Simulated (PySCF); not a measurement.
# C3H7AlSi: core binding energies at several levels of theory, part 2 of 4

PySCF 2.14.0. Atoms count from 0. Earlier steps stand in the parts before.

### Step 5. Core holes by ΔSCF: PBE0, X2C

What the job is given:

```
{"job": {"kind": "xps", "xc": "PBE0"}, "charge": 0, "multiplicity": 1}
C      1.990394    -2.262957    -1.606807
C      1.550474    -1.637416    -0.653601
Al     0.878528    -0.645051     0.840689
C     -0.943206     0.036340     0.767889
Si    -1.145599     1.703811    -0.071246
H      2.375061    -2.814973    -2.446828
H      1.824789    -0.399227     2.087243
H     -1.347681     0.127813     1.791521
H     -1.571441    -0.685917     0.216199
H     -0.624096     1.655685    -1.473457
H     -0.371033     2.754533     0.663408
H     -2.576475     2.139101    -0.124067
```

With the program's defaults for keys left out, this is: delta-SCF UKS PBE0, pcX-2 on the ionised atom, pcseg-1 elsewhere, spin-free X2C.

The log of the run:

```text
ground state, core basis on atom 0 (C), 144 functions
  cycle   1  E = -650.91234334  |g| = 4.68e-01
  cycle   2  E = -650.89076438  |g| = 5.32e-01
  cycle   3  E = -650.96703738  |g| = 1.22e-01
  cycle   4  E = -650.97045460  |g| = 5.05e-02
  cycle   5  E = -650.97109333  |g| = 1.12e-02
  cycle   6  E = -650.97112768  |g| = 2.49e-03
  cycle   7  E = -650.97113044  |g| = 2.12e-04
  E(ground) = -650.97130831 Eh
hole in C 1s of atom 0
  cycle   1  E = -639.74026000  |g| = 1.51e+00
  cycle   2  E = -636.58942435  |g| = 2.38e+00
  cycle   3  E = -640.05038572  |g| = 5.94e-01
  cycle   4  E = -640.15593350  |g| = 5.73e-01
  cycle   5  E = -640.29968633  |g| = 1.58e-01
  cycle   6  E = -640.30989014  |g| = 4.36e-02
  cycle   7  E = -640.31096774  |g| = 1.56e-02
  cycle   8  E = -640.31121107  |g| = 5.78e-03
  cycle   9  E = -640.31129682  |g| = 3.79e-03
  cycle  10  E = -640.31136266  |g| = 1.56e-03
  cycle  11  E = -640.31137349  |g| = 3.66e-04
  E(ion) = -640.31156230 Eh   <S^2> = 0.8081   hole on atom = 1.000   binding energy = 290.066 eV
ground state, core basis on atom 1 (C), 144 functions
  cycle   1  E = -650.97239286  |g| = 6.20e-02
  cycle   2  E = -650.97179727  |g| = 5.33e-02
  cycle   3  E = -650.97198216  |g| = 4.63e-02
  cycle   4  E = -650.97254037  |g| = 1.05e-03
  cycle   5  E = -650.97254063  |g| = 1.56e-04
  E(ground) = -650.97279187 Eh
hole in C 1s of atom 1
  cycle   1  E = -639.76422117  |g| = 1.51e+00
  cycle   2  E = -638.71445855  |g| = 1.91e+00
  cycle   3  E = -640.22575328  |g| = 4.53e-01
  cycle   4  E = -640.29511636  |g| = 2.61e-01
  cycle   5  E = -640.32826759  |g| = 6.59e-02
  cycle   6  E = -640.33072056  |g| = 2.06e-02
  cycle   7  E = -640.33106776  |g| = 9.91e-03
  cycle   8  E = -640.33128445  |g| = 5.96e-03
  cycle   9  E = -640.33145683  |g| = 2.73e-03
  cycle  10  E = -640.33148974  |g| = 9.08e-04
  cycle  11  E = -640.33149165  |g| = 1.92e-04
  E(ion) = -640.33170388 Eh   <S^2> = 0.8091   hole on atom = 1.000   binding energy = 289.559 eV
ground state, core basis on atom 2 (Al), 155 functions
  cycle   1  E = -651.01193585  |g| = 1.77e-01
  cycle   2  E = -651.01195373  |g| = 2.70e-02
  cycle   3  E = -651.01178950  |g| = 3.45e-02
  cycle   4  E = -651.01204159  |g| = 1.27e-02
  cycle   5  E = -651.01208265  |g| = 1.18e-03
  cycle   6  E = -651.01208214  |g| = 1.70e-04
  E(ground) = -651.01228222 Eh
hole in Al 1s of atom 2
  cycle   1  E = -592.47573582  |g| = 4.02e+00
  cycle   2  E = -592.54041983  |g| = 1.95e+00
  cycle   3  E = -592.93631254  |g| = 9.55e-01
  cycle   4  E = -593.34908615  |g| = 5.27e-01
  cycle   5  E = -593.48025117  |g| = 1.71e-01
  cycle   6  E = -593.49662012  |g| = 2.94e-02
  cycle   7  E = -593.49713090  |g| = 6.27e-03
  cycle   8  E = -593.49715633  |g| = 2.13e-03
  cycle   9  E = -593.49715985  |g| = 9.19e-04
  cycle  10  E = -593.49715978  |g| = 1.63e-04
  E(ion) = -593.49729857 Eh   <S^2> = 0.7520   hole on atom = 1.000   binding energy = 1565.062 eV
hole in Al 2p of atom 2
  cycle   1  E = -647.77305073  |g| = 1.07e+00
  cycle   2  E = -647.61964366  |g| = 9.63e-01
  cycle   3  E = -647.89773562  |g| = 5.12e-01
  cycle   4  E = -648.04009861  |g| = 1.49e-01
  cycle   5  E = -648.04954261  |g| = 6.06e-02
  cycle   6  E = -648.05160785  |g| = 9.37e-03
  cycle   7  E = -648.05167040  |g| = 1.89e-03
  cycle   8  E = -648.05167336  |g| = 1.02e-03
  cycle   9  E = -648.05167451  |g| = 4.21e-04
  E(ion) = -648.05182043 Eh   <S^2> = 0.7542   hole on atom = 1.003   binding energy = 80.558 eV
  2p3/2 = 80.248 eV   2p1/2 = 80.712 eV
ground state, core basis on atom 3 (C), 144 functions
  cycle   1  E = -650.96950155  |g| = 5.82e-02
  cycle   2  E = -650.96948833  |g| = 1.52e-02
  cycle   3  E = -650.96943629  |g| = 2.08e-02
  cycle   4  E = -650.96954850  |g| = 5.14e-03
  cycle   5  E = -650.96955511  |g| = 7.08e-04
  cycle   6  E = -650.96955497  |g| = 5.95e-05
  E(ground) = -650.96949574 Eh
hole in C 1s of atom 3
  cycle   1  E = -639.76162892  |g| = 1.52e+00
  cycle   2  E = -639.31439936  |g| = 1.66e+00
  cycle   3  E = -640.30812422  |g| = 2.74e-01
  cycle   4  E = -640.32022980  |g| = 2.02e-01
  cycle   5  E = -640.34191891  |g| = 4.60e-02
  cycle   6  E = -640.34297212  |g| = 8.92e-03
  cycle   7  E = -640.34302271  |g| = 2.22e-03
  cycle   8  E = -640.34302941  |g| = 7.62e-04
  cycle   9  E = -640.34302984  |g| = 2.61e-04
  E(ion) = -640.34296165 Eh   <S^2> = 0.7634   hole on atom = 1.000   binding energy = 289.163 eV
ground state, core basis on atom 4 (Si), 155 functions
  cycle   1  E = -651.03398473  |g| = 2.09e-01
  cycle   2  E = -651.03400475  |g| = 3.20e-02
  cycle   3  E = -651.03395508  |g| = 3.00e-02
  cycle   4  E = -651.03416068  |g| = 6.21e-03
  cycle   5  E = -651.03416982  |g| = 2.11e-03
  cycle   6  E = -651.03417147  |g| = 2.45e-04
  E(ground) = -651.03436837 Eh
hole in Si 1s of atom 4
  cycle   1  E = -582.18154734  |g| = 4.38e+00
  cycle   2  E = -582.66665499  |g| = 1.85e+00
  cycle   3  E = -583.14591944  |g| = 4.70e-01
  cycle   4  E = -583.23984028  |g| = 1.92e-01
  cycle   5  E = -583.25452463  |g| = 1.09e-01
  cycle   6  E = -583.26063091  |g| = 2.13e-02
  cycle   7  E = -583.26085577  |g| = 6.85e-03
  cycle   8  E = -583.26088277  |g| = 7.57e-04
  cycle   9  E = -583.26088409  |g| = 2.44e-04
  E(ion) = -583.26105399 Eh   <S^2> = 0.7519   hole on atom = 1.000   binding energy = 1844.206 eV
hole in Si 2p of atom 4
  cycle   1  E = -646.79241818  |g| = 1.22e+00
  cycle   2  E = -646.86804247  |g| = 8.85e-01
  cycle   3  E = -647.11009578  |g| = 1.39e-01
  cycle   4  E = -647.11749398  |g| = 8.92e-02
  cycle   5  E = -647.12057489  |g| = 4.68e-02
  cycle   6  E = -647.12170993  |g| = 1.05e-02
  cycle   7  E = -647.12177063  |g| = 1.26e-03
  cycle   8  E = -647.12177229  |g| = 4.61e-04
  E(ion) = -647.12194738 Eh   <S^2> = 0.7528   hole on atom = 1.002   binding energy = 106.462 eV
  2p3/2 = 106.262 eV   2p1/2 = 106.878 eV
```

Run time: 69 s. Hardware: 1 thread of Arm Neoverse N1, shared host; peak memory 0.64 GiB.

The holes in one table. −ε is the ground-state orbital energy:

```tsv
hole	stands for	environment	ΔSCF (eV; 2p as the shell's mean)	−ε (eV)	⟨S²⟩
C1s on C0	C0	terminal alkyne carbon	290.07	278.6	0.808
C1s on C1	C1	alkyne carbon	289.56	278.0	0.809
Al1s on Al2	Al2	aluminium bonded to 2 C, H	1565.06	1530.9	0.752
Al2p on Al2	Al2	aluminium bonded to 2 C, H	80.40	73.7	0.754
C1s on C3	C3	sp3 CH2 bonded to Al and Si	289.16	278.0	0.763
Si1s on Si4	Si4	silicon bonded to C, 3 H	1844.21	1806.5	0.752
Si2p on Si4	Si4	silicon bonded to C, 3 H	106.47	99.4	0.753
```

With the spin-orbit splitting: Al2 2p3/2 80.25, 2p1/2 80.71 eV; Si4 2p3/2 106.26, 2p1/2 106.88 eV. The table gives each 2p level as the mean over the whole 2p shell (two parts 2p3/2, one part 2p1/2), which differs a little from the single hole in the log.

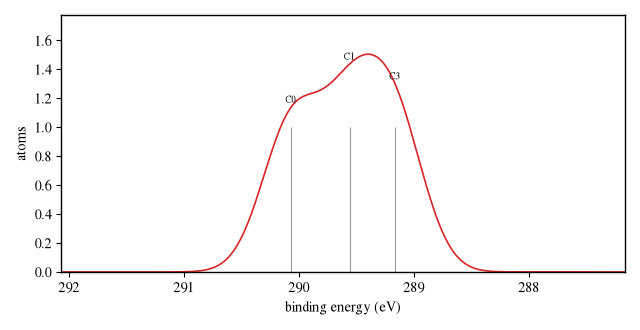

The C1s photoelectron lines, weighted by the number of atoms. Lines are broadened to a width of 0.60 eV (Gaussian).

### Step 6. Core holes by ΔSCF: PBE, X2C

The job, as its differences from that of step 5:

```diff
@@ -1,2 +1,2 @@
-{"job": {"kind": "xps", "xc": "PBE0"}, "charge": 0, "multiplicity": 1}
+{"job": {"kind": "xps", "xc": "PBE"}, "charge": 0, "multiplicity": 1}
 C      1.990394    -2.262957    -1.606807
```

Level: delta-SCF UKS PBE, pcX-2 on the ionised atom, pcseg-1 elsewhere, spin-free X2C.

The log of the run:

```text
ground state, core basis on atom 0 (C), 144 functions
  cycle   1  E = -650.79453152  |g| = 6.38e-01
  cycle   2  E = -650.59799477  |g| = 1.01e+00
  cycle   3  E = -650.89613488  |g| = 2.09e-01
  cycle   4  E = -650.90433649  |g| = 1.28e-01
  cycle   5  E = -650.90865770  |g| = 2.72e-02
  cycle   6  E = -650.90886101  |g| = 9.19e-03
  cycle   7  E = -650.90888860  |g| = 9.65e-04
  cycle   8  E = -650.90888798  |g| = 2.43e-04
  E(ground) = -650.90909315 Eh
hole in C 1s of atom 0
  cycle   1  E = -639.69223493  |g| = 1.52e+00
  cycle   2  E = -633.31385934  |g| = 3.00e+00
  cycle   3  E = -639.72632349  |g| = 8.64e-01
  cycle   4  E = -639.69529895  |g| = 1.08e+00
  cycle   5  E = -640.16792267  |g| = 3.81e-01
  cycle   6  E = -640.25422545  |g| = 1.34e-01
  cycle   7  E = -640.26331701  |g| = 5.10e-02
  cycle   8  E = -640.26477056  |g| = 8.43e-03
  cycle   9  E = -640.26483897  |g| = 2.02e-03
  cycle  10  E = -640.26484531  |g| = 1.03e-03
  cycle  11  E = -640.26484790  |g| = 3.82e-04
  E(ion) = -640.26506025 Eh   <S^2> = 0.7837   hole on atom = 1.000   binding energy = 289.639 eV
ground state, core basis on atom 1 (C), 144 functions
  cycle   1  E = -650.90973643  |g| = 7.76e-02
  cycle   2  E = -650.90726237  |g| = 1.01e-01
  cycle   3  E = -650.90800191  |g| = 8.56e-02
  cycle   4  E = -650.90995484  |g| = 7.63e-03
  cycle   5  E = -650.90997394  |g| = 6.12e-04
  cycle   6  E = -650.90997403  |g| = 4.39e-04
  E(ground) = -650.91027331 Eh
hole in C 1s of atom 1
  cycle   1  E = -639.71410094  |g| = 1.52e+00
  cycle   2  E = -633.58603338  |g| = 2.74e+00
  cycle   3  E = -637.18498105  |g| = 1.92e+00
  cycle   4  E = -640.15911883  |g| = 4.14e-01
  cycle   5  E = -639.93180953  |g| = 8.70e-01
  cycle   6  E = -640.27981725  |g| = 5.96e-02
  cycle   7  E = -640.28194466  |g| = 4.17e-02
  cycle   8  E = -640.28298877  |g| = 1.18e-02
  cycle   9  E = -640.28306886  |g| = 4.66e-03
  cycle  10  E = -640.28308717  |g| = 1.30e-03
  cycle  11  E = -640.28309223  |g| = 6.07e-04
  cycle  12  E = -640.28309335  |g| = 2.29e-04
  E(ion) = -640.28334948 Eh   <S^2> = 0.7841   hole on atom = 1.000   binding energy = 289.173 eV
ground state, core basis on atom 2 (Al), 155 functions
  cycle   1  E = -650.94984731  |g| = 2.27e-01
  cycle   2  E = -650.94975058  |g| = 4.39e-02
  cycle   3  E = -650.94871151  |g| = 7.33e-02
  cycle   4  E = -650.94968906  |g| = 3.67e-02
  cycle   5  E = -650.95003880  |g| = 5.14e-03
  cycle   6  E = -650.95004733  |g| = 7.55e-04
  cycle   7  E = -650.95004683  |g| = 1.91e-04
  E(ground) = -650.95028520 Eh
hole in Al 1s of atom 2
  cycle   1  E = -592.44106354  |g| = 4.04e+00
  cycle   2  E = -590.86870336  |g| = 2.55e+00
  cycle   3  E = -588.25386288  |g| = 2.14e+00
  cycle   4  E = -593.19631310  |g| = 7.13e-01
  cycle   5  E = -592.97948306  |g| = 8.16e-01
  cycle   6  E = -593.44060068  |g| = 1.96e-01
  cycle   7  E = -593.45536369  |g| = 1.59e-01
  cycle   8  E = -593.47285901  |g| = 2.60e-02
  cycle   9  E = -593.47318388  |g| = 1.58e-02
  cycle  10  E = -593.47330481  |g| = 6.67e-03
  cycle  11  E = -593.47333267  |g| = 9.16e-04
  cycle  12  E = -593.47333277  |g| = 2.35e-04
  E(ion) = -593.47349645 Eh   <S^2> = 0.7517   hole on atom = 1.000   binding energy = 1564.023 eV
hole in Al 2p of atom 2
  cycle   1  E = -647.71630155  |g| = 1.08e+00
  cycle   2  E = -646.36249642  |g| = 1.54e+00
  cycle   3  E = -647.59321685  |g| = 7.71e-01
  cycle   4  E = -647.90218099  |g| = 4.01e-01
  cycle   5  E = -647.98495665  |g| = 1.59e-01
  cycle   6  E = -647.99878919  |g| = 3.82e-02
  cycle   7  E = -647.99971626  |g| = 1.47e-02
  cycle   8  E = -647.99984157  |g| = 4.37e-03
  cycle   9  E = -647.99985286  |g| = 1.11e-03
  cycle  10  E = -647.99985345  |g| = 5.59e-04
  cycle  11  E = -647.99985418  |g| = 1.63e-04
  E(ion) = -648.00002474 Eh   <S^2> = 0.7539   hole on atom = 1.003   binding energy = 80.281 eV
  2p3/2 = 79.933 eV   2p1/2 = 80.423 eV
ground state, core basis on atom 3 (C), 144 functions
  cycle   1  E = -650.90707270  |g| = 7.30e-02
  cycle   2  E = -650.90687895  |g| = 3.13e-02
  cycle   3  E = -650.90612663  |g| = 6.07e-02
  cycle   4  E = -650.90708471  |g| = 1.84e-02
  cycle   5  E = -650.90717214  |g| = 2.41e-03
  cycle   6  E = -650.90717248  |g| = 2.93e-04
  E(ground) = -650.90706321 Eh
hole in C 1s of atom 3
  cycle   1  E = -639.70947072  |g| = 1.53e+00
  cycle   2  E = -638.42632863  |g| = 2.15e+00
  cycle   3  E = -640.16739330  |g| = 4.75e-01
  cycle   4  E = -640.05099392  |g| = 6.08e-01
  cycle   5  E = -640.27874219  |g| = 1.60e-01
  cycle   6  E = -640.29154309  |g| = 4.46e-02
  cycle   7  E = -640.29284451  |g| = 1.06e-02
  cycle   8  E = -640.29290072  |g| = 2.25e-03
  cycle   9  E = -640.29290407  |g| = 5.97e-04
  cycle  10  E = -640.29290363  |g| = 1.17e-04
  E(ion) = -640.29280426 Eh   <S^2> = 0.7611   hole on atom = 1.000   binding energy = 288.829 eV
ground state, core basis on atom 4 (Si), 155 functions
  cycle   1  E = -650.97252786  |g| = 2.67e-01
  cycle   2  E = -650.97243561  |g| = 4.89e-02
  cycle   3  E = -650.97199591  |g| = 5.72e-02
  cycle   4  E = -650.97264171  |g| = 2.30e-02
  cycle   5  E = -650.97275228  |g| = 1.03e-02
  cycle   6  E = -650.97278058  |g| = 1.08e-03
  cycle   7  E = -650.97277934  |g| = 1.21e-04
  E(ground) = -650.97302715 Eh
hole in Si 1s of atom 4
  cycle   1  E = -582.15242695  |g| = 4.42e+00
  cycle   2  E = -576.47467837  |g| = 3.15e+00
  cycle   3  E = -549.72193296  |g| = 5.19e+00
  cycle   4  E = -574.49852997  |g| = 2.42e+00
  cycle   5  E = -583.09161059  |g| = 4.70e-01
  cycle   6  E = -583.08009954  |g| = 5.22e-01
  cycle   7  E = -583.23490144  |g| = 1.02e-01
  cycle   8  E = -583.23619352  |g| = 9.39e-02
  cycle   9  E = -583.24056823  |g| = 2.83e-02
  cycle  10  E = -583.24097354  |g| = 6.95e-03
  cycle  11  E = -583.24100809  |g| = 1.23e-03
  cycle  12  E = -583.24100759  |g| = 3.18e-04
  E(ion) = -583.24122066 Eh   <S^2> = 0.7515   hole on atom = 1.000   binding energy = 1843.076 eV
hole in Si 2p of atom 4
  cycle   1  E = -646.73896400  |g| = 1.23e+00
  cycle   2  E = -643.50284282  |g| = 2.12e+00
  cycle   3  E = -645.07960579  |g| = 1.49e+00
  cycle   4  E = -647.03812453  |g| = 2.30e-01
  cycle   5  E = -647.02192437  |g| = 2.88e-01
  cycle   6  E = -647.06039180  |g| = 1.38e-01
  cycle   7  E = -647.06891704  |g| = 6.12e-02
  cycle   8  E = -647.07084488  |g| = 1.33e-02
  cycle   9  E = -647.07097322  |g| = 2.43e-03
  cycle  10  E = -647.07097715  |g| = 4.80e-04
  E(ion) = -647.07119197 Eh   <S^2> = 0.7518   hole on atom = 1.002   binding energy = 106.174 eV
  2p3/2 = 105.963 eV   2p1/2 = 106.586 eV
```

Run time: 39 s. Hardware: 1 thread of Arm Neoverse N1, shared host; peak memory 0.52 GiB.

The holes in one table. −ε is the ground-state orbital energy:

```tsv
hole	stands for	environment	ΔSCF (eV; 2p as the shell's mean)	−ε (eV)	⟨S²⟩
C1s on C0	C0	terminal alkyne carbon	289.64	269.3	0.784
C1s on C1	C1	alkyne carbon	289.17	268.8	0.784
Al1s on Al2	Al2	aluminium bonded to 2 C, H	1564.02	1509.6	0.752
Al2p on Al2	Al2	aluminium bonded to 2 C, H	80.10	68.9	0.754
C1s on C3	C3	sp3 CH2 bonded to Al and Si	288.83	268.8	0.761
Si1s on Si4	Si4	silicon bonded to C, 3 H	1843.08	1783.4	0.751
Si2p on Si4	Si4	silicon bonded to C, 3 H	106.17	94.0	0.752
```

With the spin-orbit splitting: Al2 2p3/2 79.93, 2p1/2 80.42 eV; Si4 2p3/2 105.96, 2p1/2 106.59 eV. The table gives each 2p level as the mean over the whole 2p shell (two parts 2p3/2, one part 2p1/2), which differs a little from the single hole in the log.

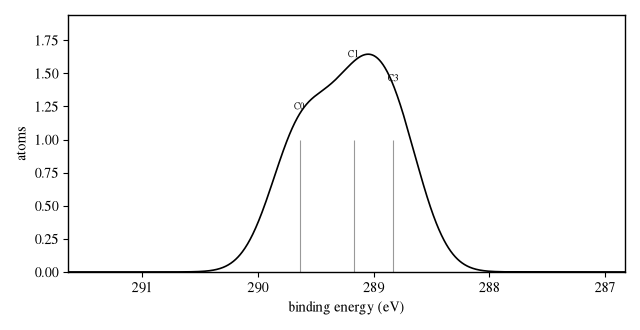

The C1s photoelectron lines, weighted by the number of atoms. Lines are broadened to a width of 0.60 eV (Gaussian).

(Continued in part 3 of 4.)
